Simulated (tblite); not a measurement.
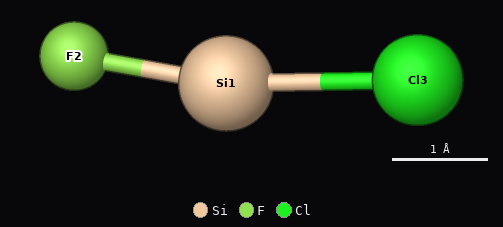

The starting structure (ball-and-stick view, seen at a tilt; atoms are numbered from 1 in the order of the input).

## Run report: SiClF, geometry relaxation

SiClF, SMILES F[Si]Cl, computed with GFN2-xTB geometry optimisation, gas phase (tblite 0.8.0).

The input:
```
{"job": {"kind": "relax", "xc": "GFN2-xTB", "basis": "xTB"}, "charge": 0, "multiplicity": 1}
Si    -0.653102     0.433983    -1.630610
F      0.934683     0.880736    -1.231358
Cl    -2.644851    -0.313895    -1.774175
```

The first line tells a small driver script what to run in tblite; the rest is the geometry in Å.

Run on 1 CPU thread, shared host.

Launch command:
```bash
OMP_NUM_THREADS=1 python <driver script> task.json out
```

Output:
```
step      E/eV     max force
  0    -298.86535    3.691
  1    -299.14629    3.293
  2    -299.74714    2.009
  3    -300.08353    1.768
  4    -300.22862    1.963
  5    -300.36080    1.929
  6    -300.64020    1.910
  7    -300.88258    1.839
  8    -301.05811    1.870
  9    -301.16109    1.369
 10    -301.23140    0.857
 11    -301.25278    0.203
 12    -301.25433    0.024
 13    -301.25436    0.001
```

Trajectory as extended XYZ (Å, eV, eV/Å), 14 frames, from step=0 to step=13:
```
3
Properties=species:S:1:pos:R:3:forces:R:3 step=0 energy=-298.86535
Si   -0.6531    0.4340   -1.6306    0.4490   1.8460  -3.1650
F     0.9347    0.8807   -1.2314    0.2230  -0.8590   1.8130
Cl   -2.6449   -0.3139   -1.7742   -0.6720  -0.9870   1.3520
3
Properties=species:S:1:pos:R:3:forces:R:3 step=1 energy=-299.14629
Si   -0.6467    0.4604   -1.6758    0.4260   1.6530  -2.8150
F     0.9379    0.8685   -1.2055   -0.1880  -0.8930   1.5540
Cl   -2.6545   -0.3280   -1.7549   -0.2380  -0.7600   1.2610
3
Properties=species:S:1:pos:R:3:forces:R:3 step=2 energy=-299.74714
Si   -0.6274    0.5356   -1.8041    0.3890   1.0400  -1.6750
F     0.9314    0.8285   -1.1343   -1.0680  -0.8460   0.7710
Cl   -2.6672   -0.3633   -1.6977    0.6790  -0.1940   0.9040
3
Properties=species:S:1:pos:R:3:forces:R:3 step=3 energy=-300.08353
Si   -0.6055    0.6116   -1.9316    0.3680   0.3920  -0.4580
F     0.9071    0.7828   -1.0665   -1.6390  -0.6620  -0.0290
Cl   -2.6648   -0.3936   -1.6380    1.2710   0.2700   0.4860
3
Properties=species:S:1:pos:R:3:forces:R:3 step=4 energy=-300.22862
Si   -0.5840    0.6700   -2.0259    0.2750  -0.0790   0.3670
F     0.8643    0.7412   -1.0209   -1.8270  -0.4690  -0.5460
Cl   -2.6436   -0.4104   -1.5893    1.5520   0.5480   0.1790
3
Properties=species:S:1:pos:R:3:forces:R:3 step=5 energy=-300.36080
Si   -0.5652    0.7068   -2.0812    0.0970  -0.3430   0.7300
F     0.8070    0.7068   -1.0003   -1.7510  -0.3370  -0.7360
Cl   -2.6051   -0.4127   -1.5546    1.6540   0.6810   0.0060
3
Properties=species:S:1:pos:R:3:forces:R:3 step=6 energy=-300.64020
Si   -0.5318    0.7604   -2.1573   -0.4550  -0.6780   0.9340
F     0.6730    0.6419   -0.9823   -1.2460  -0.1550  -0.6870
Cl   -2.5044   -0.4015   -1.4966    1.7010   0.8320  -0.2470
3
Properties=species:S:1:pos:R:3:forces:R:3 step=7 energy=-300.88258
Si   -0.5105    0.7933   -2.2030   -1.2480  -0.7500   0.4450
F     0.5347    0.5839   -0.9808   -0.3140  -0.1210  -0.0160
Cl   -2.3874   -0.3763   -1.4524    1.5620   0.8710  -0.4290
3
Properties=species:S:1:pos:R:3:forces:R:3 step=8 energy=-301.05811
Si   -0.5132    0.8115   -2.2399   -1.7540  -0.6050  -0.2300
F     0.3969    0.5255   -0.9780    0.7090  -0.1340   0.8140
Cl   -2.2470   -0.3362   -1.4182    1.0450   0.7390  -0.5840
3
Properties=species:S:1:pos:R:3:forces:R:3 step=9 energy=-301.16109
Si   -0.5451    0.8029   -2.2486   -1.2860  -0.4060  -0.2390
F     0.3462    0.5002   -0.9696    0.9380  -0.0040   0.7470
Cl   -2.1644   -0.3022   -1.4180    0.3470   0.4100  -0.5080
3
Properties=species:S:1:pos:R:3:forces:R:3 step=10 energy=-301.23140
Si   -0.6067    0.7532   -2.2025    0.0340   0.4090  -0.7520
F     0.3946    0.5204   -0.9702    0.5220  -0.0710   0.5480
Cl   -2.1511   -0.2729   -1.4635   -0.5560  -0.3370   0.2050
3
Properties=species:S:1:pos:R:3:forces:R:3 step=11 energy=-301.25278
Si   -0.5987    0.7637   -2.2162   -0.0540  -0.1080   0.1630
F     0.4224    0.5269   -0.9605   -0.0870   0.0160  -0.1000
Cl   -2.1869   -0.2898   -1.4595    0.1410   0.0910  -0.0630
3
Properties=species:S:1:pos:R:3:forces:R:3 step=12 energy=-301.25433
Si   -0.6017    0.7607   -2.2129   -0.0030  -0.0120   0.0210
F     0.4192    0.5264   -0.9620   -0.0140   0.0020  -0.0150
Cl   -2.1808   -0.2863   -1.4613    0.0170   0.0100  -0.0060
3
Properties=species:S:1:pos:R:3:forces:R:3 step=13 energy=-301.25436
Si   -0.6019    0.7605   -2.2126    0.0000   0.0000  -0.0010
F     0.4184    0.5261   -0.9622    0.0010   0.0000   0.0000
Cl   -2.1797   -0.2858   -1.4613   -0.0010   0.0000   0.0000
```

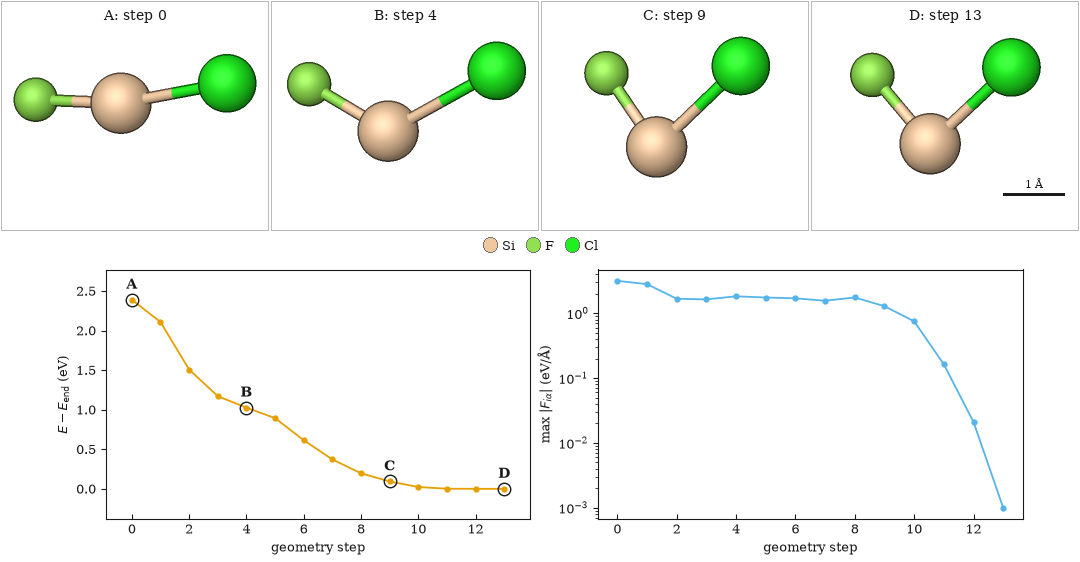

Frames of the relaxation (ball-and-stick view, seen at a tilt) above the curves, on which the letters mark them (steps are counted from 0).

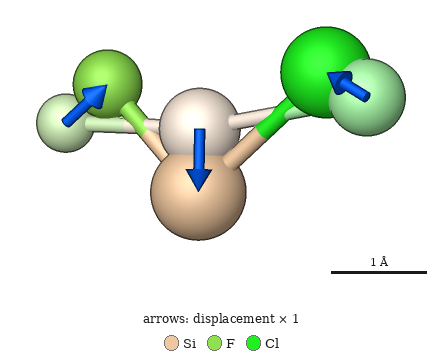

Start (faint) and end (solid) with the displacements as blue arrows, at true length (ball-and-stick view, seen at a tilt). The two geometries are laid on each other by the best rigid fit. Over 13 geometry steps the energy falls by 2.389 eV. Largest force component: 3.2 eV/Å at the start, 0.001 eV/Å at the end. Si1 moves most after the best rigid fit: 0.67 Å. By element the largest moves are Si 0.67 Å, F 0.66 Å, Cl 0.58 Å. Among the contacts that change: Si1–Cl3 2.132 → 2.037 Å, Si1–F2 1.697 → 1.631 Å. Among the angles that change: F2–Si1–Cl3 169.1° → 97.4°. (Atoms are counted from 1 in the order of the input.)

Key numbers:

```tsv
quantity	value
outcome	converged
total energy	−301.2544 eV
peak memory	0.18 GiB
```

The GFN2-xTB geometry optimisation behind this (3 atoms in its input) took 0.22 s of wall time on one thread of Arm Neoverse N1. The machine was shared, so the time is rough.
